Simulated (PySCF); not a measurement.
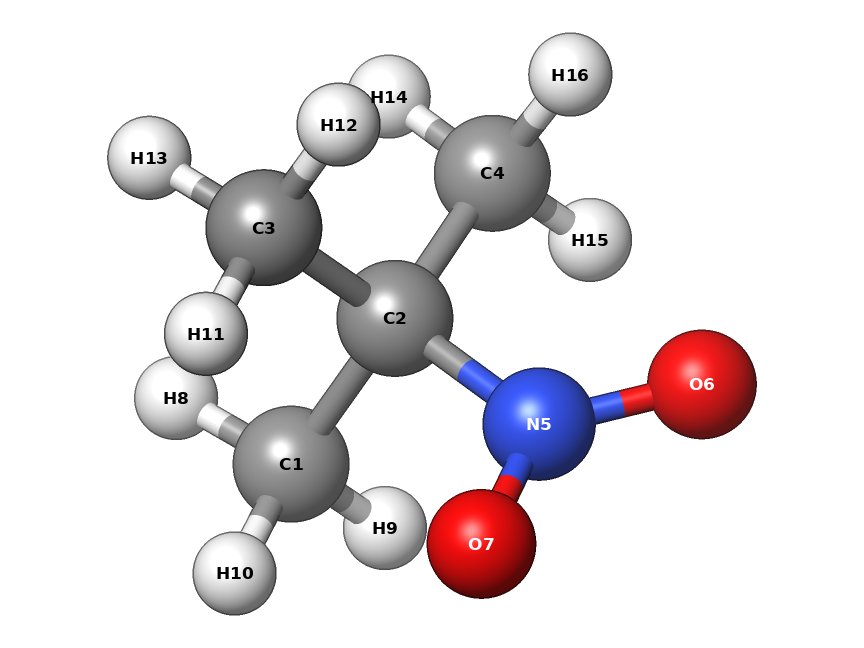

Computed geometry: GFN2-xTB optimisation. No frequency run is at hand to confirm it as a minimum. Method: B3LYP/pcJ-1 indirect spin-spin coupling, non-relativistic, gas phase (PySCF 2.14.0). Isotopes: 13C, 1H, 15N, 17O.

Give the spin–spin coupling constants of these pairs, with the number of bonds between them: C2/N5, N5/O6, N5/O7, N5/H12, N5/H9, N5/H10, N5/H16, N5/H8, N5/H13.

```
   pair  bonds apart  J (Hz)
 C2, N5            1    −8.2
 N5, O6            1   −44.2
 N5, O7            1   −44.0
N5, H12            3    −0.9
 N5, H9            3    −0.9
N5, H10            3    −1.1
N5, H16            3    −0.7
 N5, H8            3    −5.9
N5, H13            3    −5.9
```

The B3LYP/pcJ-1 indirect spin-spin coupling run behind this (16 atoms in its input) took 79 s (wall time) on one thread (processor not recorded).
